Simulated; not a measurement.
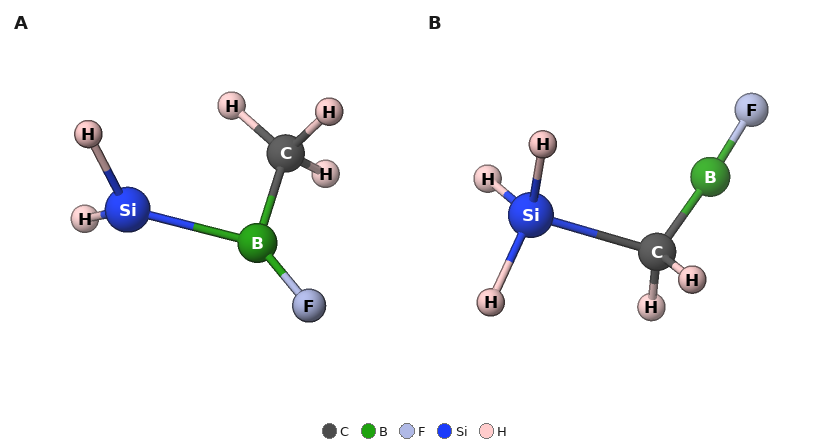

2 stationary structures of one formula. Charge +1, singlet. Geometries: PBE-D4/def2-SVP. Electronic energies: PBE-D4/def2-SVP, without zero-point energy. No frequency run is at hand to confirm each as a minimum. Each is one conformer, not always the lowest.

Which structure is the most stable?

B is lowest; A lies 10.0 kcal/mol above it.

Of two timed runs behind this (inputs of 9 atoms), the shorter took 23 s of wall time and the longer 24 s, on 2 threads of Arm Neoverse V2. The hosts were shared with other jobs. The program was a development build.
